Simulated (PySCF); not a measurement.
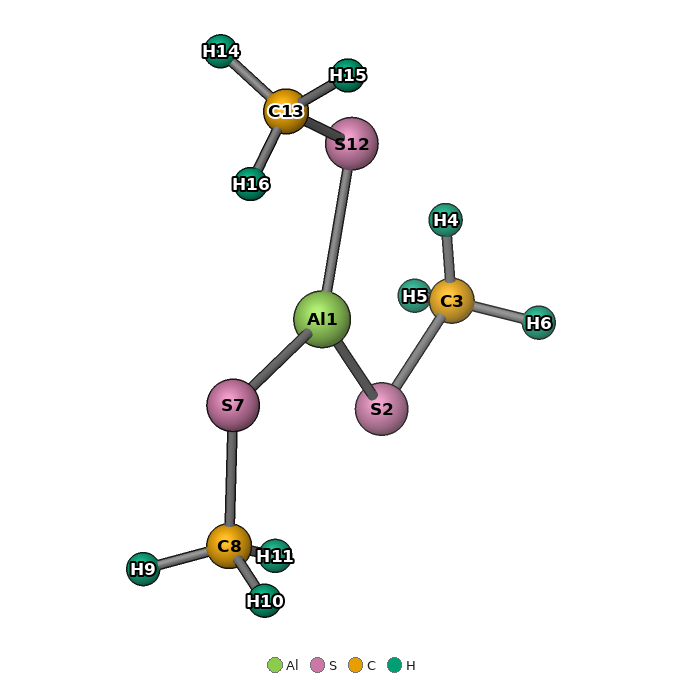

The computed structure is the end point of a PBE0-D3(BJ)/def2-SVP optimisation. No frequency run is at hand to confirm it as a minimum. Level of theory: delta-SCF UKS SCAN, pcX-2 on the ionised atom (unc-x2c-TZVPall on a metal), pcseg-1 elsewhere, spin-free X2C (PySCF 2.14.0).

Give the core-electron binding energies (to vacuum; p and d levels without spin–orbit splitting) of Al1 1s, Al1 2p, S2 1s, S2 2p, C3 1s.

```
atom  level  binding energy (eV)
 Al1     1s               1566.8
 Al1     2p                 80.4
  S2     1s               2476.4
  S2     2p                168.9
  C3     1s                291.4
```

The PySCF run behind this (16 atoms in its input) took 49 s on one thread of Arm Neoverse V1, with a peak memory of 0.76 GiB. The host was shared with other jobs.
